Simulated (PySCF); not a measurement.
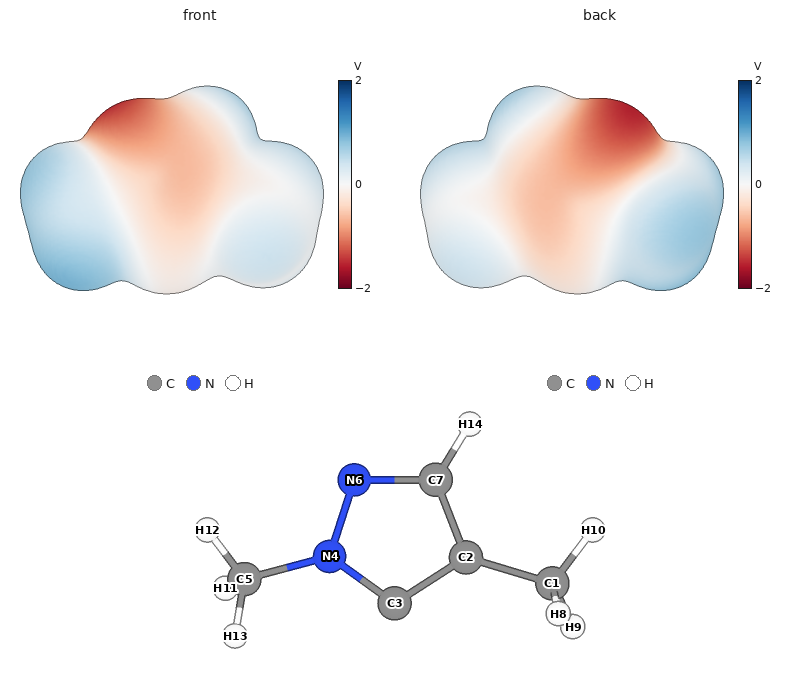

Figure 1: C₅H₇N₂ (SMILES Cc1[c]n(C)nc1) (doublet). The electrostatic potential painted on the density surface at 0.001 e/bohr³, seen from the front and from behind; the colour scale runs from red (negative) to blue (positive). The bare structure is drawn below in the same view.

Geometry: GFN2-xTB.

These are results of PySCF 2.14.0, density-fitted response routines, UKS B3LYP, pcH-1 on C H N, non-relativistic, mean-field spin-orbit, GIAO, not measurements.

```yaml
atoms:
  - { symbol: C, position_ang: [-2.4590, 0.3275, -0.2876] }
  - { symbol: C, position_ang: [-1.0336, -0.0052, -0.0296] }
  - { symbol: C, position_ang: [0.1052, 0.6775, -0.4068] }
  - { symbol: N, position_ang: [1.1921, 0.0409, 0.0295] }
  - { symbol: C, position_ang: [2.5714, 0.3837, -0.1544] }
  - { symbol: N, position_ang: [0.8328, -1.0625, 0.6883] }
  - { symbol: C, position_ang: [-0.4960, -1.1004, 0.6605] }
  - { symbol: H, position_ang: [-2.6815, 1.3449, 0.0312] }
  - { symbol: H, position_ang: [-2.6875, 0.2509, -1.3506] }
  - { symbol: H, position_ang: [-3.1026, -0.3600, 0.2561] }
  - { symbol: H, position_ang: [3.0135, -0.2134, -0.9562] }
  - { symbol: H, position_ang: [3.1151, 0.1822, 0.7685] }
  - { symbol: H, position_ang: [2.6483, 1.4398, -0.4075] }
  - { symbol: H, position_ang: [-1.0190, -1.9062, 1.1364] }
```

Which sites attract a positive test charge, and which a negative one?

Answer. A positive charge is drawn to the negative regions and a negative charge to the positive ones. The most negative region (about −1.5 V, or −35 kcal/mol for a unit charge) lies over N6, the most positive (about +0.9 V, or +21 kcal/mol for a unit charge) over H13. N6 is a likely acceptor of a hydrogen bond.

Timing: the PySCF run behind this (14 atoms in its input) took 37 s on one thread of Intel Xeon 6975P-C, with a peak memory of 0.89 GiB. The host was shared with other jobs.
